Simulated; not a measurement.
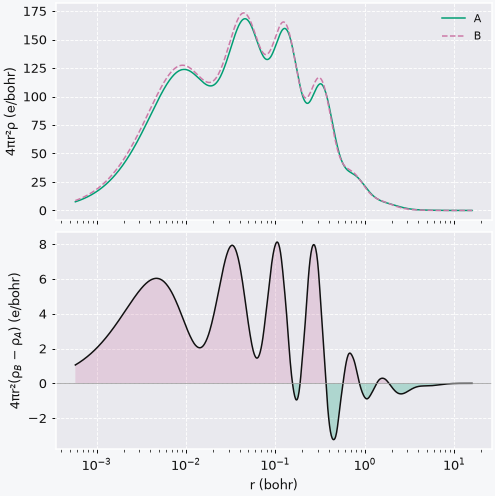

Two nuclei with the same 87 electrons, [Rn] 7s1 (high spin), were computed: Ac²⁺; Fr. All numbers are computed, not measured: scalar-relativistic Kohn-Sham, LB94 model potential, spin-polarised, spherical densities, finite nucleus (the in-house radial solver).

The plot shows both radial densities and the radial density of run B less that of run A; on the logarithmic r axis, areas aren't charges.

**Which run is A and which is B? Where does the charge move?**

A is Fr; B is Ac²⁺. B holds 2.0 electrons more than A where the difference is positive (most at r = 0.10 bohr) and 2.0 electrons fewer where it is negative (most at r = 0.45 bohr), with no net change. The larger nuclear charge draws every shell in.

Of two timed runs behind this, the shorter needed 10 s of wall time and the longer 22 s, on one thread (processor not recorded).
